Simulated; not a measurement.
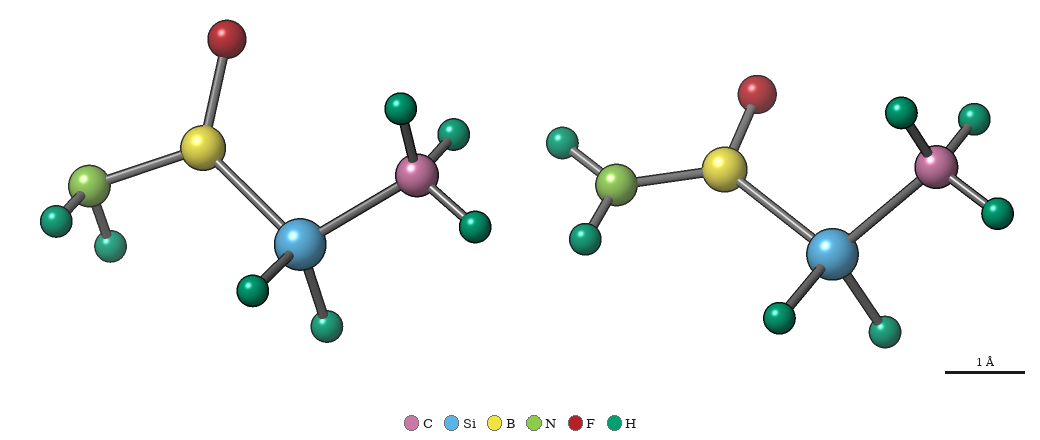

Two geometries of CH$_{7}$BFNSi (coarse preliminary run), drawn at one scale. One is the start of a relaxation, the other its converged end. The picture is a ball-and-stick view, seen at a tilt.

These are results of RKS PBE-D4/def2-SVP, not measurements. Settings: force threshold 0.03 eV/Å; at most 200 steps.

Q: Which geometry has the lower energy?

A: The right one is the relaxed one. The start comes from a force field. The energy falls by 42.2 kcal/mol in 21 geometry steps. The largest force component goes from 3.8 to 0.019 eV/Å. An H atom moves most after the best rigid fit: 1.65 Å. By element the largest moves are H 1.65 Å, F 1.30 Å, B 0.45 Å, N 0.31 Å, Si 0.23 Å, C 0.21 Å. Near-neighbour distances that change, for instance: B–N 1.617 → 1.404 Å, B–Si 1.922 → 2.038 Å, C–Si 1.799 → 1.899 Å, H–Si 1.428 → 1.514 Å. Bond angles that change, for instance: B–N–H 101.4° → 122.8°, B–N–H 105.0° → 122.8°, H–N–H 107.9° → 114.4°. Among other motions, groups turn about B–Si by about 45°. The run took of the order of 70 core-seconds on a shared host.

Hardware used: 4 threads of Intel Xeon Platinum 8375C. The machine was shared, and the program was a development build.
